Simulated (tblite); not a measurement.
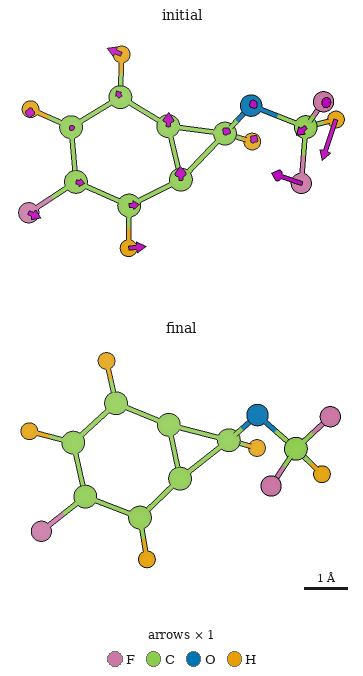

The structure of C8H5F3O before (top) and after (bottom) a relaxation, at one scale. The purple arrows give the displacements, at their true length.

Style: ball-and-stick. Shown at a tilt.

These are results of GFN2-xTB geometry optimisation, gas phase in tblite, not measurements. 

> What changed between the two?

An H atom moves most after the best rigid fit: 1.06 Å. By element the largest moves are H 1.06 Å, F 1.01 Å, C 0.42 Å, O 0.27 Å. Among the contacts that change: C–C 1.368 → 1.480 Å, C–O 1.423 → 1.348 Å, C–C 1.542 → 1.488 Å, C–C 1.373 → 1.402 Å. Bond angles that change, for instance: C–C–C 104.2° → 124.8°, C–C–C 155.9° → 172.3°, C–C–C 126.5° → 111.1°. Among other motions, torsion angles change about C–O by about 25°, C–O by about 20°. After 115 geometry steps the energy has fallen by 1.082 eV.
